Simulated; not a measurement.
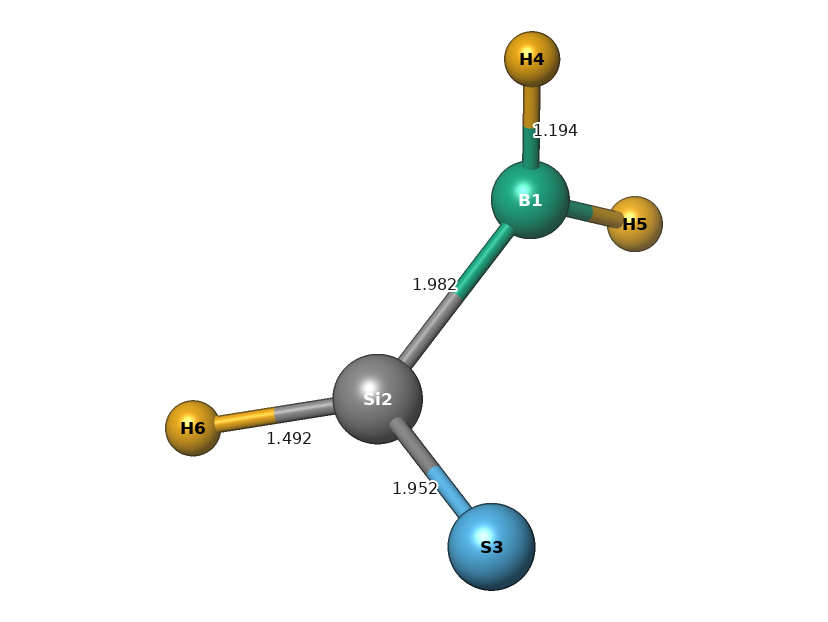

The numbers beside the sticks are distances in Å. Sticks don't show bond order. The computed structure is the end point of a PBE0-D4/def2-TZVP optimisation. No frequency run is at hand to confirm it as a minimum.

### Which of the marked bonds are single, double, triple or aromatic?

B1–Si2 single; B1–H4 single; Si2–S3 double; Si2–H6 single.

### Give the structure as SMILES.

B[SiH]=S

Time and hardware: the PBE0-D4/def2-TZVP relaxation behind this (6 atoms in its input) needed 40 s on 2 threads of Arm Neoverse V2. The host was shared, and the program was a development build.
